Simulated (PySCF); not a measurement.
# C₄H₇F₃N₂Si: what the fields show

Input

```
{"job": {"kind": "nmr", "xc": "PBE0", "basis": "pcSseg-1"}, "charge": 0, "multiplicity": 1}
F      3.570101    -0.315815     0.776500
C      2.276154     0.034864     0.752123
F      1.605399    -0.915049     1.419263
F      2.165703     1.158386     1.476106
C      1.751629     0.218662    -0.673419
N      0.406733     0.693013    -0.698601
Si    -0.942542    -0.336108    -0.414413
C     -1.839419    -0.566526     1.281777
C     -2.875583     0.251831     0.584662
N     -2.470104     0.575775    -0.582134
H      1.801195    -0.756903    -1.160700
H      2.429996     0.911709    -1.181688
H      0.324249     1.663200    -0.434654
H     -0.752432    -1.534003    -1.216078
H     -1.432651    -0.071027     2.161430
H     -2.184683    -1.553859     1.578715
H     -3.840744     0.553880     0.970662
```

Command:

```sh
OMP_NUM_THREADS=1 python probes_run.py task.json out
```

Geometry: GFN2-xTB.

Computed with PBE0/pcSseg-1, SCF density, gas phase, non-relativistic in PySCF.

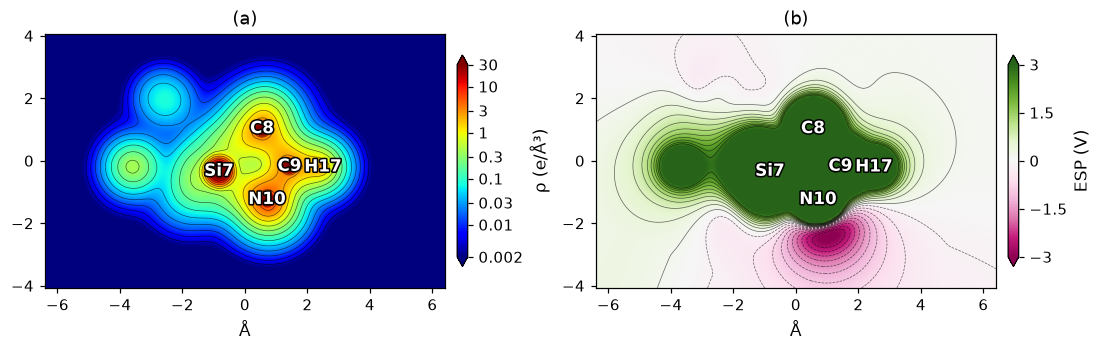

Figure 1. (a) electron density; (b) molecular electrostatic potential on the plane of atoms N10, C9 and H17.

Question: What does the map show?

Answer: The section cuts through Si, C, N and H sites. C–N (1.28 Å): ρ is about 2.8 e/Å³ halfway. C–C (1.49 Å): ρ at the midpoint is about 1.8 e/Å³. C–Si (1.93 Å): ρ at the midpoint is about 0.85 e/Å³. In this plane, outside the dense part of the molecule, the potential is most negative (−3.2 V) near N10.

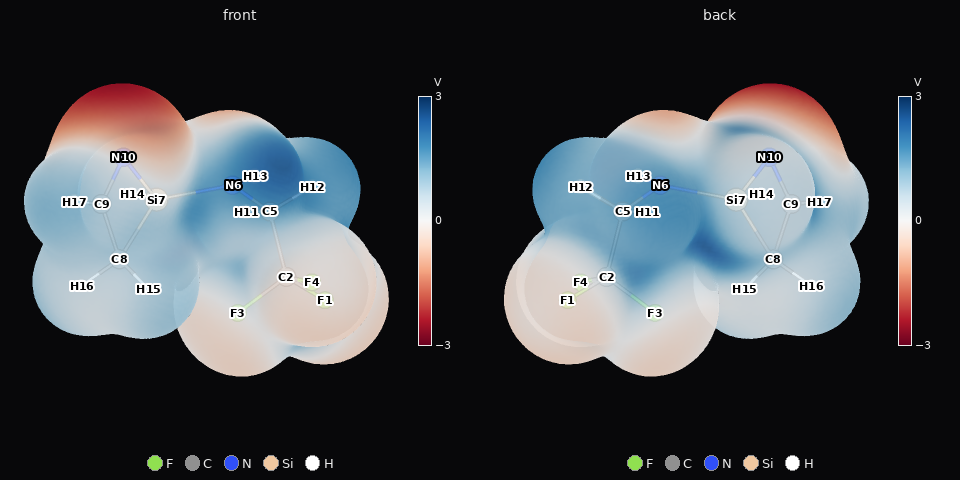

Figure 2. The electrostatic potential painted on the density surface at 0.004 e/bohr³, seen from the front and from behind; red is negative and blue positive.

Question: Where is the surface potential most negative and most positive?

Answer: The most negative region (about −2.5 V) lies over N10, the most positive (about +2.4 V) over Si7 and H13. N10 is a likely acceptor of a hydrogen bond.

Question: How polar is the molecule by this calculation?

Answer: Its dipole moment is 0.95 D.

Timing: the PBE0/pcSseg-1 NMR shielding run behind this (17 atoms in its input) needed 54 s (wall time) on one thread of Arm Neoverse V1, with a peak memory of 0.94 GiB. The host was shared with other jobs, which can slow a run.
